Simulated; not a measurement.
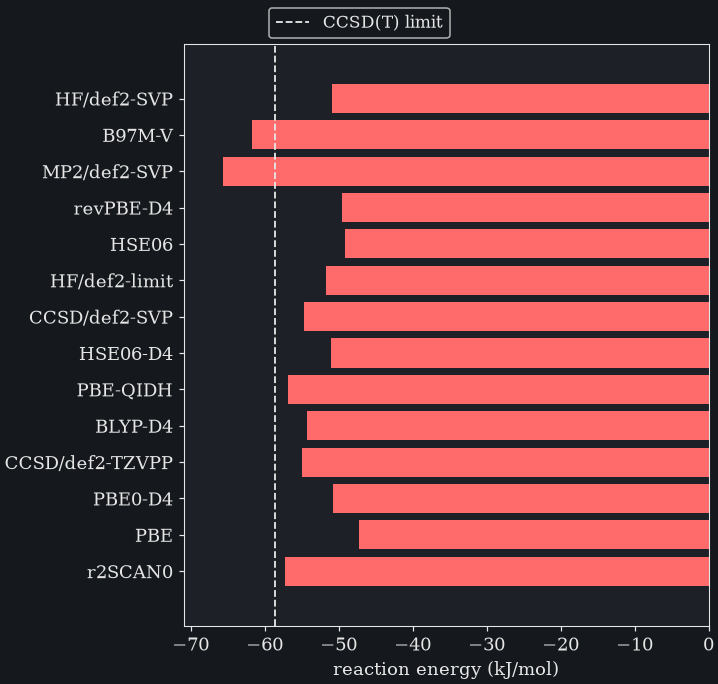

Electronic reaction energy of CH₅AlBF (C[B](F)[AlH2]) + CH₅NSi (C1N[SiH2]1) → CH₆AlNSi ([AlH2][CH]1N[SiH2]1) + CH₄BF (CBF) (SMILES in brackets) at several levels (functionals in def2-TZVPP unless a basis is named), isolated molecules at PBE0-D4 triple-zeta geometries, minima by their frequencies, no zero-point or thermal terms. The line is frozen-core CCSD(T) at the basis limit (MP2 extrapolated from triple and quadruple zeta, plus CCSD(T) less MP2 in a smaller set). PBE-QIDH holds a correlation term that converges slowly with the basis, so part of the distance to the limit is basis error. No dispersion term is added to HSE06, PBE-QIDH, PBE and r2SCAN0. The distance of HF/def2-SVP, MP2/def2-SVP, CCSD/def2-SVP and CCSD/def2-TZVPP to the limit includes basis error.

What do zero-point energy and temperature add?

Answer. Zero-point change −3.4 kJ/mol; at 298.15 K and 1 bar the CCSD(T) limit plus thermal terms gives an enthalpy of reaction of −62.6 and a free energy of −59.2 kJ/mol (harmonic PBE0-D4 modes, ideal gas).

Give the values.

Answer.
| level | kJ/mol | less CCSD(T) limit |
| --- | --- | --- |
| HF/def2-SVP | −50.9 | 7.7 |
| B97M-V | −61.7 | −3.0 |
| MP2/def2-SVP | −65.7 | −7.0 |
| revPBE-D4 | −49.6 | 9.1 |
| HSE06 | −49.2 | 9.5 |
| HF/def2-limit | −51.8 | 6.9 |
| CCSD/def2-SVP | −54.6 | 4.0 |
| HSE06-D4 | −51.0 | 7.6 |
| PBE-QIDH | −56.9 | 1.8 |
| BLYP-D4 | −54.2 | 4.4 |
| CCSD/def2-TZVPP | −55.0 | 3.6 |
| PBE0-D4 | −50.8 | 7.9 |
| PBE | −47.2 | 11.4 |
| r2SCAN0 | −57.2 | 1.4 |
| CCSD(T) limit | −58.7 | 0.0 |
